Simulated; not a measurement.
Molecular dynamics of HfH₂Cl₂OF₂ (part 1 of 4)

System: HfH₂Cl₂OF₂.
Method: RKS PBE0-D4/def2-SVP.

It belongs to a series of runs on one base structure; here: dynamics from the highest image of the converged band. Figures and captions count atoms from 1; the log counts them from 0 in places.

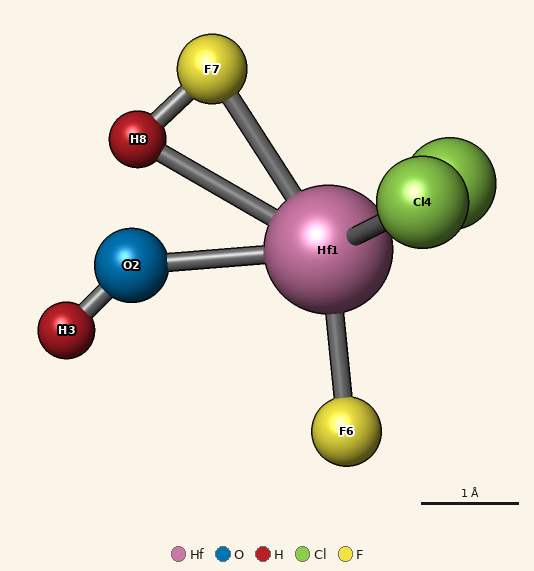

Fig. 1: The structure as given in the input (ball-and-stick view, seen on its broad side; atoms are numbered from 1 in the order of the input). Sticks mark near contacts. Bond lengths as drawn: Cl–Hf 2.35 Å, F–H 1.07 Å, F–Hf 1.90 to 2.23 Å, Hf–O 2.05 Å, H–Hf 2.29 Å and H–O 0.96 Å.

### Input file
```yaml
crystal:
  periodic: [false, false, false]
  atoms:
    - { symbol: Hf, position_ang: [0.110504, 0.248123, -0.011584] }
    - { symbol: O, position_ang: [-0.077787, 0.127902, 2.027885] }
    - { symbol: H, position_ang: [-0.488599, -0.426455, 2.695776] }
    - { symbol: Cl, position_ang: [2.13637, -0.356991, -1.029541] }
    - { symbol: Cl, position_ang: [-1.158084, 1.813044, -1.215288] }
    - { symbol: F, position_ang: [-0.920105, -1.329813, -0.230665] }
    - { symbol: F, position_ang: [1.075991, 1.828926, 1.225499] }
    - { symbol: H, position_ang: [0.638511, 1.224563, 1.987718] }
basis:
  gaussian: { orbitals: def2-SVP }
hamiltonian:
  xc: pbe0
  dispersion: d4
md:
  timestep: 0.5
  n_steps: 200
  ensemble: nve
  temperature: 300.0
  initial_velocities: maxwell_boltzmann
  seed: 6713
```

Command:
```bash
dft run input.yaml --threads 4 --pin off --max-ram 5120MiB --backend cpu --events-out ev --progress --plain --runs-dir out
```

### What the program printed
```
Engine: dft, aarch64-unknown-linux-gnu
Functional definition: PBE0
  parameter a = 0.25
  parameter kappa = 0.804
  parameter beta = 0.06672455060314922
  exchange = (1 - a)*pbe_x(kappa = kappa, mu = beta*pi^2/3) + a*exact_x
  correlation = pbe_c(beta = beta)
1210 factors; integrals over basis functions are off by at most 3.7e-4 eV
mean field evaluation 1: about -33838.3870 eV, gradient 6.1e1 eV
mean field evaluation 2: about -33816.9951 eV, gradient 1.3e2 eV
mean field evaluation 4: about -33844.7806 eV, gradient 6.5e0 eV
mean field evaluation 8: about -33844.8942 eV, gradient 4.8e-1 eV
mean field evaluation 16: about -33844.8946 eV, gradient 1.5e-5 eV
mean field -33844.89461673 eV, -1243.7769362713 hartree, gradient 1.5e-5 eV, S^2 0.000000; 0 other end points of the search recorded, 0 dependent functions left out
the calculation of the forces begins
reference -33844.89467606 eV, -1243.7769384518 hartree; 37, 37 occupied and 83, 83 virtual orbitals, 1210 factors
md step     0: t =     0.00 fs  T =   300.0 K  F+E_penalty+E_count = -33845.06372988 eV  E_kin = 0.232668 eV  conserved = -33844.83106188 eV  (29 SCF iters)
these checks for a lower state are left out or cut short: starts, cluster_reference, orbital_swaps, neighbouring_geometries, increment
1210 factors; integrals over basis functions are off by at most 3.7e-4 eV
mean field -33844.89151285 eV, -1243.7768222059 hartree, gradient 2.1e-5 eV, S^2 0.000000; 0 other end points of the search recorded, 0 dependent functions left out
the calculation of the forces begins
reference -33844.89157218 eV, -1243.7768243862 hartree; 37, 37 occupied and 83, 83 virtual orbitals, 1210 factors
md step     1: t =     0.50 fs  T =   296.3 K  F+E_penalty+E_count = -33845.06078355 eV  E_kin = 0.229774 eV  conserved = -33844.83100971 eV  (33 SCF iters, 3 dispersion substeps)
[... from here on the SCF iterations and repeated set-up lines of each step are left out, up to the last step ...]
md step     2: t =     1.00 fs  T =   286.6 K  F+E_penalty+E_count = -33845.05308711 eV  E_kin = 0.222282 eV  conserved = -33844.83080532 eV  (32 SCF iters, 3 dispersion substeps)
md step     3: t =     1.50 fs  T =   275.1 K  F+E_penalty+E_count = -33845.04389640 eV  E_kin = 0.213335 eV  conserved = -33844.83056140 eV  (33 SCF iters, 3 dispersion substeps)
md step     4: t =     2.00 fs  T =   266.3 K  F+E_penalty+E_count = -33845.03700229 eV  E_kin = 0.206568 eV  conserved = -33844.83043468 eV  (33 SCF iters, 3 dispersion substeps)
md step     5: t =     2.50 fs  T =   262.9 K  F+E_penalty+E_count = -33845.03437613 eV  E_kin = 0.203871 eV  conserved = -33844.83050516 eV  (32 SCF iters, 3 dispersion substeps)
md step     6: t =     3.00 fs  T =   263.4 K  F+E_penalty+E_count = -33845.03498420 eV  E_kin = 0.204277 eV  conserved = -33844.83070768 eV  (33 SCF iters, 3 dispersion substeps)
md step     7: t =     3.50 fs  T =   264.1 K  F+E_penalty+E_count = -33845.03574409 eV  E_kin = 0.204852 eV  conserved = -33844.83089244 eV  (33 SCF iters, 3 dispersion substeps)
md step     8: t =     4.00 fs  T =   261.5 K  F+E_penalty+E_count = -33845.03376480 eV  E_kin = 0.202819 eV  conserved = -33844.83094604 eV  (33 SCF iters, 3 dispersion substeps)
md step     9: t =     4.50 fs  T =   254.3 K  F+E_penalty+E_count = -33845.02810759 eV  E_kin = 0.197252 eV  conserved = -33844.83085590 eV  (33 SCF iters, 3 dispersion substeps)
md step    10: t =     5.00 fs  T =   244.2 K  F+E_penalty+E_count = -33845.02005404 eV  E_kin = 0.189365 eV  conserved = -33844.83068910 eV  (33 SCF iters, 3 dispersion substeps)
md step    11: t =     5.50 fs  T =   234.1 K  F+E_penalty+E_count = -33845.01212799 eV  E_kin = 0.181593 eV  conserved = -33844.83053498 eV  (33 SCF iters, 3 dispersion substeps)
md step    12: t =     6.00 fs  T =   227.3 K  F+E_penalty+E_count = -33845.00671313 eV  E_kin = 0.176252 eV  conserved = -33844.83046119 eV  (33 SCF iters, 3 dispersion substeps)
md step    13: t =     6.50 fs  T =   225.0 K  F+E_penalty+E_count = -33845.00496170 eV  E_kin = 0.174465 eV  conserved = -33844.83049707 eV  (33 SCF iters, 3 dispersion substeps)
md step    14: t =     7.00 fs  T =   226.5 K  F+E_penalty+E_count = -33845.00630796 eV  E_kin = 0.175677 eV  conserved = -33844.83063098 eV  (33 SCF iters, 3 dispersion substeps)
md step    15: t =     7.50 fs  T =   229.3 K  F+E_penalty+E_count = -33845.00865271 eV  E_kin = 0.177840 eV  conserved = -33844.83081305 eV  (33 SCF iters, 3 dispersion substeps)
md step    16: t =     8.00 fs  T =   229.8 K  F+E_penalty+E_count = -33845.00917494 eV  E_kin = 0.178212 eV  conserved = -33844.83096297 eV  (33 SCF iters, 3 dispersion substeps)
md step    17: t =     8.50 fs  T =   225.2 K  F+E_penalty+E_count = -33845.00561163 eV  E_kin = 0.174617 eV  conserved = -33844.83099421 eV  (29 SCF iters, 3 dispersion substeps)
md step    18: t =     9.00 fs  T =   215.0 K  F+E_penalty+E_count = -33844.99758774 eV  E_kin = 0.166727 eV  conserved = -33844.83086090 eV  (33 SCF iters, 3 dispersion substeps)
md step    19: t =     9.50 fs  T =   202.0 K  F+E_penalty+E_count = -33844.98725986 eV  E_kin = 0.156651 eV  conserved = -33844.83060921 eV  (33 SCF iters, 3 dispersion substeps)
md step    20: t =    10.00 fs  T =   191.0 K  F+E_penalty+E_count = -33844.97854536 eV  E_kin = 0.148168 eV  conserved = -33844.83037754 eV  (33 SCF iters, 3 dispersion substeps)
md step    21: t =    10.50 fs  T =   186.6 K  F+E_penalty+E_count = -33844.97499437 eV  E_kin = 0.144681 eV  conserved = -33844.83031352 eV  (33 SCF iters, 3 dispersion substeps)
md step    22: t =    11.00 fs  T =   189.7 K  F+E_penalty+E_count = -33844.97758470 eV  E_kin = 0.147128 eV  conserved = -33844.83045666 eV  (33 SCF iters, 3 dispersion substeps)
md step    23: t =    11.50 fs  T =   197.8 K  F+E_penalty+E_count = -33844.98413670 eV  E_kin = 0.153432 eV  conserved = -33844.83070479 eV  (33 SCF iters, 3 dispersion substeps)
md step    24: t =    12.00 fs  T =   206.2 K  F+E_penalty+E_count = -33844.99082516 eV  E_kin = 0.159924 eV  conserved = -33844.83090161 eV  (33 SCF iters, 3 dispersion substeps)
md step    25: t =    12.50 fs  T =   210.9 K  F+E_penalty+E_count = -33844.99453829 eV  E_kin = 0.163588 eV  conserved = -33844.83094996 eV  (32 SCF iters, 3 dispersion substeps)
md step    26: t =    13.00 fs  T =   210.9 K  F+E_penalty+E_count = -33844.99440271 eV  E_kin = 0.163548 eV  conserved = -33844.83085504 eV  (32 SCF iters, 3 dispersion substeps)
md step    27: t =    13.50 fs  T =   207.7 K  F+E_penalty+E_count = -33844.99177959 eV  E_kin = 0.161089 eV  conserved = -33844.83069032 eV  (32 SCF iters, 3 dispersion substeps)
md step    28: t =    14.00 fs  T =   204.5 K  F+E_penalty+E_count = -33844.98917129 eV  E_kin = 0.158628 eV  conserved = -33844.83054314 eV  (32 SCF iters, 3 dispersion substeps)
md step    29: t =    14.50 fs  T =   204.2 K  F+E_penalty+E_count = -33844.98885573 eV  E_kin = 0.158378 eV  conserved = -33844.83047781 eV  (33 SCF iters, 3 dispersion substeps)
md step    30: t =    15.00 fs  T =   208.0 K  F+E_penalty+E_count = -33844.99185105 eV  E_kin = 0.161330 eV  conserved = -33844.83052086 eV  (32 SCF iters, 3 dispersion substeps)
md step    31: t =    15.50 fs  T =   215.1 K  F+E_penalty+E_count = -33844.99748249 eV  E_kin = 0.166825 eV  conserved = -33844.83065757 eV  (32 SCF iters, 3 dispersion substeps)
md step    32: t =    16.00 fs  T =   222.8 K  F+E_penalty+E_count = -33845.00362564 eV  E_kin = 0.172792 eV  conserved = -33844.83083321 eV  (33 SCF iters, 3 dispersion substeps)
md step    33: t =    16.50 fs  T =   227.7 K  F+E_penalty+E_count = -33845.00759456 eV  E_kin = 0.176631 eV  conserved = -33844.83096307 eV  (32 SCF iters, 3 dispersion substeps)
md step    34: t =    17.00 fs  T =   227.6 K  F+E_penalty+E_count = -33845.00747982 eV  E_kin = 0.176517 eV  conserved = -33844.83096249 eV  (32 SCF iters, 3 dispersion substeps)
md step    35: t =    17.50 fs  T =   222.6 K  F+E_penalty+E_count = -33845.00342816 eV  E_kin = 0.172627 eV  conserved = -33844.83080072 eV  (30 SCF iters, 3 dispersion substeps)
md step    36: t =    18.00 fs  T =   216.0 K  F+E_penalty+E_count = -33844.99804381 eV  E_kin = 0.167496 eV  conserved = -33844.83054744 eV  (32 SCF iters, 3 dispersion substeps)
md step    37: t =    18.50 fs  T =   212.6 K  F+E_penalty+E_count = -33844.99525853 eV  E_kin = 0.164903 eV  conserved = -33844.83035583 eV  (32 SCF iters, 3 dispersion substeps)
md step    38: t =    19.00 fs  T =   216.2 K  F+E_penalty+E_count = -33844.99799938 eV  E_kin = 0.167640 eV  conserved = -33844.83035932 eV  (32 SCF iters, 3 dispersion substeps)
md step    39: t =    19.50 fs  T =   226.5 K  F+E_penalty+E_count = -33845.00620474 eV  E_kin = 0.175644 eV  conserved = -33844.83056025 eV  (33 SCF iters, 3 dispersion substeps)
md step    40: t =    20.00 fs  T =   239.8 K  F+E_penalty+E_count = -33845.01679057 eV  E_kin = 0.185963 eV  conserved = -33844.83082721 eV  (32 SCF iters, 3 dispersion substeps)
md step    41: t =    20.50 fs  T =   250.9 K  F+E_penalty+E_count = -33845.02560672 eV  E_kin = 0.194603 eV  conserved = -33844.83100360 eV  (33 SCF iters, 3 dispersion substeps)
md step    42: t =    21.00 fs  T =   256.3 K  F+E_penalty+E_count = -33845.02981798 eV  E_kin = 0.198804 eV  conserved = -33844.83101413 eV  (33 SCF iters, 3 dispersion substeps)
md step    43: t =    21.50 fs  T =   255.6 K  F+E_penalty+E_count = -33845.02911786 eV  E_kin = 0.198232 eV  conserved = -33844.83088613 eV  (33 SCF iters, 3 dispersion substeps)
md step    44: t =    22.00 fs  T =   251.0 K  F+E_penalty+E_count = -33845.02538479 eV  E_kin = 0.194681 eV  conserved = -33844.83070368 eV  (33 SCF iters, 3 dispersion substeps)
md step    45: t =    22.50 fs  T =   246.1 K  F+E_penalty+E_count = -33845.02141130 eV  E_kin = 0.190858 eV  conserved = -33844.83055375 eV  (33 SCF iters, 3 dispersion substeps)
md step    46: t =    23.00 fs  T =   243.7 K  F+E_penalty+E_count = -33845.01953235 eV  E_kin = 0.189038 eV  conserved = -33844.83049441 eV  (32 SCF iters, 3 dispersion substeps)
md step    47: t =    23.50 fs  T =   245.2 K  F+E_penalty+E_count = -33845.02068112 eV  E_kin = 0.190137 eV  conserved = -33844.83054449 eV  (33 SCF iters, 3 dispersion substeps)
md step    48: t =    24.00 fs  T =   249.4 K  F+E_penalty+E_count = -33845.02407820 eV  E_kin = 0.193396 eV  conserved = -33844.83068201 eV  (33 SCF iters, 3 dispersion substeps)
md step    49: t =    24.50 fs  T =   253.7 K  F+E_penalty+E_count = -33845.02759160 eV  E_kin = 0.196745 eV  conserved = -33844.83084697 eV  (33 SCF iters, 3 dispersion substeps)
md step    50: t =    25.00 fs  T =   255.0 K  F+E_penalty+E_count = -33845.02870473 eV  E_kin = 0.197750 eV  conserved = -33844.83095463 eV  (33 SCF iters, 3 dispersion substeps)
md step    51: t =    25.50 fs  T =   251.3 K  F+E_penalty+E_count = -33845.02584609 eV  E_kin = 0.194916 eV  conserved = -33844.83092996 eV  (32 SCF iters, 3 dispersion substeps)
md step    52: t =    26.00 fs  T =   243.4 K  F+E_penalty+E_count = -33845.01951427 eV  E_kin = 0.188754 eV  conserved = -33844.83076031 eV  (33 SCF iters, 3 dispersion substeps)
md step    53: t =    26.50 fs  T =   234.5 K  F+E_penalty+E_count = -33845.01239697 eV  E_kin = 0.181863 eV  conserved = -33844.83053361 eV  (33 SCF iters, 3 dispersion substeps)
md step    54: t =    27.00 fs  T =   229.0 K  F+E_penalty+E_count = -33845.00798826 eV  E_kin = 0.177586 eV  conserved = -33844.83040209 eV  (30 SCF iters, 3 dispersion substeps)
md step    55: t =    27.50 fs  T =   229.3 K  F+E_penalty+E_count = -33845.00829155 eV  E_kin = 0.177819 eV  conserved = -33844.83047288 eV  (33 SCF iters, 3 dispersion substeps)
md step    56: t =    28.00 fs  T =   234.1 K  F+E_penalty+E_count = -33845.01223911 eV  E_kin = 0.181525 eV  conserved = -33844.83071390 eV  (32 SCF iters, 3 dispersion substeps)
md step    57: t =    28.50 fs  T =   238.8 K  F+E_penalty+E_count = -33845.01617873 eV  E_kin = 0.185203 eV  conserved = -33844.83097526 eV  (33 SCF iters, 3 dispersion substeps)
md step    58: t =    29.00 fs  T =   238.5 K  F+E_penalty+E_count = -33845.01611398 eV  E_kin = 0.185010 eV  conserved = -33844.83110447 eV  (33 SCF iters, 3 dispersion substeps)
md step    59: t =    29.50 fs  T =   230.8 K  F+E_penalty+E_count = -33845.01003121 eV  E_kin = 0.178991 eV  conserved = -33844.83104059 eV  (33 SCF iters, 3 dispersion substeps)
md step    60: t =    30.00 fs  T =   216.7 K  F+E_penalty+E_count = -33844.99888156 eV  E_kin = 0.168055 eV  conserved = -33844.83082673 eV  (33 SCF iters, 3 dispersion substeps)
md step    61: t =    30.50 fs  T =   200.4 K  F+E_penalty+E_count = -33844.98596672 eV  E_kin = 0.155402 eV  conserved = -33844.83056507 eV  (33 SCF iters, 3 dispersion substeps)
md step    62: t =    31.00 fs  T =   187.0 K  F+E_penalty+E_count = -33844.97535940 eV  E_kin = 0.144993 eV  conserved = -33844.83036622 eV  (33 SCF iters, 3 dispersion substeps)
md step    63: t =    31.50 fs  T =   180.3 K  F+E_penalty+E_count = -33844.97016304 eV  E_kin = 0.139853 eV  conserved = -33844.83031016 eV  (33 SCF iters, 3 dispersion substeps)
md step    64: t =    32.00 fs  T =   181.6 K  F+E_penalty+E_count = -33844.97124859 eV  E_kin = 0.140827 eV  conserved = -33844.83042127 eV  (33 SCF iters, 3 dispersion substeps)
md step    65: t =    32.50 fs  T =   188.5 K  F+E_penalty+E_count = -33844.97688040 eV  E_kin = 0.146223 eV  conserved = -33844.83065742 eV  (34 SCF iters, 3 dispersion substeps)
md step    66: t =    33.00 fs  T =   196.6 K  F+E_penalty+E_count = -33844.98339702 eV  E_kin = 0.152478 eV  conserved = -33844.83091900 eV  (33 SCF iters, 3 dispersion substeps)
md step    67: t =    33.50 fs  T =   200.8 K  F+E_penalty+E_count = -33844.98679052 eV  E_kin = 0.155702 eV  conserved = -33844.83108833 eV  (33 SCF iters, 3 dispersion substeps)
md step    68: t =    34.00 fs  T =   198.0 K  F+E_penalty+E_count = -33844.98459799 eV  E_kin = 0.153535 eV  conserved = -33844.83106271 eV  (33 SCF iters, 3 dispersion substeps)
md step    69: t =    34.50 fs  T =   188.8 K  F+E_penalty+E_count = -33844.97730357 eV  E_kin = 0.146454 eV  conserved = -33844.83084995 eV  (33 SCF iters, 3 dispersion substeps)
md step    70: t =    35.00 fs  T =   177.5 K  F+E_penalty+E_count = -33844.96822156 eV  E_kin = 0.137653 eV  conserved = -33844.83056832 eV  (33 SCF iters, 3 dispersion substeps)
md step    71: t =    35.50 fs  T =   169.3 K  F+E_penalty+E_count = -33844.96167302 eV  E_kin = 0.131284 eV  conserved = -33844.83038902 eV  (33 SCF iters, 3 dispersion substeps)
md step    72: t =    36.00 fs  T =   167.6 K  F+E_penalty+E_count = -33844.96040591 eV  E_kin = 0.129993 eV  conserved = -33844.83041315 eV  (33 SCF iters, 3 dispersion substeps)
md step    73: t =    36.50 fs  T =   172.1 K  F+E_penalty+E_count = -33844.96407956 eV  E_kin = 0.133484 eV  conserved = -33844.83059590 eV  (30 SCF iters, 3 dispersion substeps)
md step    74: t =    37.00 fs  T =   179.4 K  F+E_penalty+E_count = -33844.96990789 eV  E_kin = 0.139112 eV  conserved = -33844.83079612 eV  (33 SCF iters, 3 dispersion substeps)
md step    75: t =    37.50 fs  T =   185.5 K  F+E_penalty+E_count = -33844.97475963 eV  E_kin = 0.143866 eV  conserved = -33844.83089380 eV  (33 SCF iters, 3 dispersion substeps)
md step    76: t =    38.00 fs  T =   188.4 K  F+E_penalty+E_count = -33844.97700792 eV  E_kin = 0.146147 eV  conserved = -33844.83086118 eV  (33 SCF iters, 3 dispersion substeps)
md step    77: t =    38.50 fs  T =   188.6 K  F+E_penalty+E_count = -33844.97703082 eV  E_kin = 0.146281 eV  conserved = -33844.83074958 eV  (33 SCF iters, 3 dispersion substeps)
md step    78: t =    39.00 fs  T =   188.1 K  F+E_penalty+E_count = -33844.97648611 eV  E_kin = 0.145850 eV  conserved = -33844.83063586 eV  (33 SCF iters, 3 dispersion substeps)
md step    79: t =    39.50 fs  T =   189.0 K  F+E_penalty+E_count = -33844.97713526 eV  E_kin = 0.146556 eV  conserved = -33844.83057877 eV  (33 SCF iters, 3 dispersion substeps)
md step    80: t =    40.00 fs  T =   192.5 K  F+E_penalty+E_count = -33844.97990387 eV  E_kin = 0.149303 eV  conserved = -33844.83060104 eV  (33 SCF iters, 3 dispersion substeps)
md step    81: t =    40.50 fs  T =   198.3 K  F+E_penalty+E_count = -33844.98449271 eV  E_kin = 0.153802 eV  conserved = -33844.83069045 eV  (33 SCF iters, 3 dispersion substeps)
md step    82: t =    41.00 fs  T =   204.7 K  F+E_penalty+E_count = -33844.98955403 eV  E_kin = 0.158746 eV  conserved = -33844.83080818 eV  (33 SCF iters, 3 dispersion substeps)
md step    83: t =    41.50 fs  T =   209.4 K  F+E_penalty+E_count = -33844.99331035 eV  E_kin = 0.162411 eV  conserved = -33844.83089913 eV  (33 SCF iters, 3 dispersion substeps)
md step    84: t =    42.00 fs  T =   210.9 K  F+E_penalty+E_count = -33844.99443566 eV  E_kin = 0.163528 eV  conserved = -33844.83090751 eV  (33 SCF iters, 3 dispersion substeps)
md step    85: t =    42.50 fs  T =   209.0 K  F+E_penalty+E_count = -33844.99292028 eV  E_kin = 0.162115 eV  conserved = -33844.83080551 eV  (33 SCF iters, 3 dispersion substeps)
md step    86: t =    43.00 fs  T =   206.1 K  F+E_penalty+E_count = -33844.99045398 eV  E_kin = 0.159825 eV  conserved = -33844.83062879 eV  (33 SCF iters, 3 dispersion substeps)
md step    87: t =    43.50 fs  T =   205.4 K  F+E_penalty+E_count = -33844.98980716 eV  E_kin = 0.159323 eV  conserved = -33844.83048463 eV  (33 SCF iters, 3 dispersion substeps)
md step    88: t =    44.00 fs  T =   209.8 K  F+E_penalty+E_count = -33844.99317095 eV  E_kin = 0.162682 eV  conserved = -33844.83048935 eV  (33 SCF iters, 3 dispersion substeps)
md step    89: t =    44.50 fs  T =   218.9 K  F+E_penalty+E_count = -33845.00042302 eV  E_kin = 0.169754 eV  conserved = -33844.83066854 eV  (33 SCF iters, 3 dispersion substeps)
md step    90: t =    45.00 fs  T =   229.3 K  F+E_penalty+E_count = -33845.00877620 eV  E_kin = 0.177857 eV  conserved = -33844.83091933 eV  (33 SCF iters, 3 dispersion substeps)
md step    91: t =    45.50 fs  T =   236.3 K  F+E_penalty+E_count = -33845.01432359 eV  E_kin = 0.183236 eV  conserved = -33844.83108784 eV  (33 SCF iters, 3 dispersion substeps)
md step    92: t =    46.00 fs  T =   236.3 K  F+E_penalty+E_count = -33845.01436453 eV  E_kin = 0.183283 eV  conserved = -33844.83108174 eV  (30 SCF iters, 3 dispersion substeps)
md step    93: t =    46.50 fs  T =   229.4 K  F+E_penalty+E_count = -33845.00885946 eV  E_kin = 0.177944 eV  conserved = -33844.83091546 eV  (33 SCF iters, 3 dispersion substeps)
md step    94: t =    47.00 fs  T =   218.7 K  F+E_penalty+E_count = -33845.00027988 eV  E_kin = 0.169603 eV  conserved = -33844.83067673 eV  (33 SCF iters, 3 dispersion substeps)
md step    95: t =    47.50 fs  T =   208.6 K  F+E_penalty+E_count = -33844.99229280 eV  E_kin = 0.161817 eV  conserved = -33844.83047535 eV  (33 SCF iters, 3 dispersion substeps)
md step    96: t =    48.00 fs  T =   203.4 K  F+E_penalty+E_count = -33844.98811256 eV  E_kin = 0.157735 eV  conserved = -33844.83037740 eV  (33 SCF iters, 3 dispersion substeps)
md step    97: t =    48.50 fs  T =   204.8 K  F+E_penalty+E_count = -33844.98927749 eV  E_kin = 0.158853 eV  conserved = -33844.83042447 eV  (33 SCF iters, 3 dispersion substeps)
md step    98: t =    49.00 fs  T =   212.0 K  F+E_penalty+E_count = -33844.99504230 eV  E_kin = 0.164436 eV  conserved = -33844.83060626 eV  (32 SCF iters, 3 dispersion substeps)
```

Timing: the PBE0-D4/def2-SVP dynamics run behind this (8 atoms in its input) took 7.6 min (wall time) on 4 threads of Arm Neoverse V2, with a peak memory of 0.31 GiB. The host was shared, so the time is rough. The program was a development build.
